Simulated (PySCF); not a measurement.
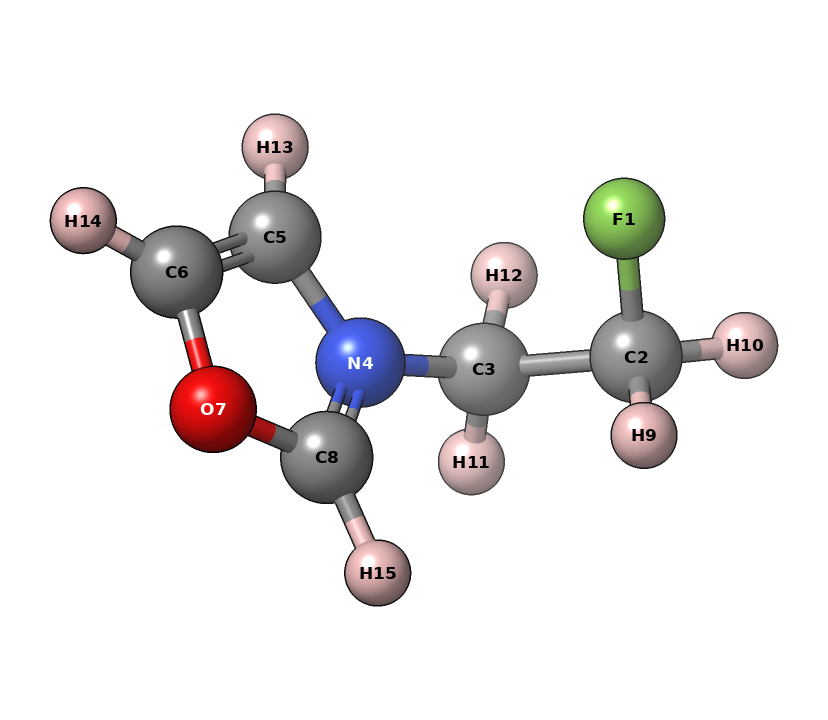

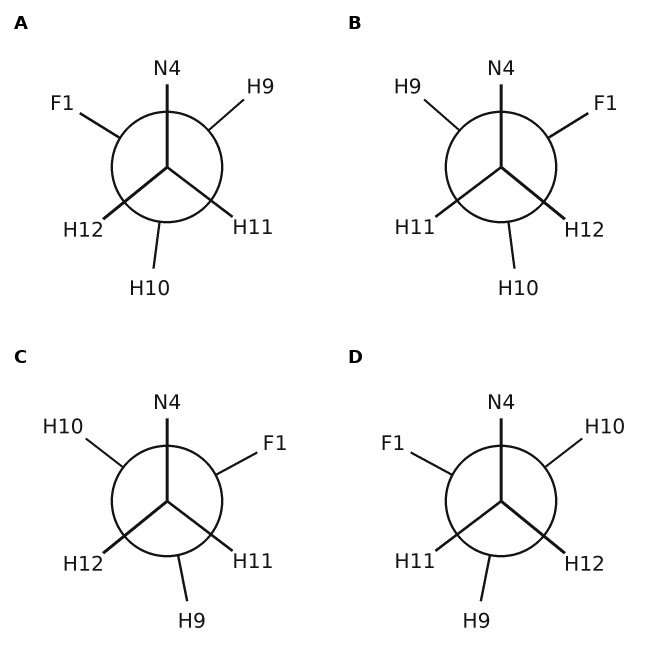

Depth is shown by fading: the farther an atom, the more it takes the colour of the background. Bonds that would overlap in a projection are set slightly apart. The species has charge +1 and is a spin singlet. Geometry: a frame of a GFN2-xTB molecular-dynamics simulation, not a minimum.

**Which Newman projection shows the view along C3–C2, with C3 in front?**

A. The torsion angle N4–C3–C2–F1 is −58°, synclinal (gauche).

Run time: the PBE0/pcSseg-1 NMR shielding run behind this (15 atoms in its input) needed 56 s of wall time on one thread (processor not recorded).
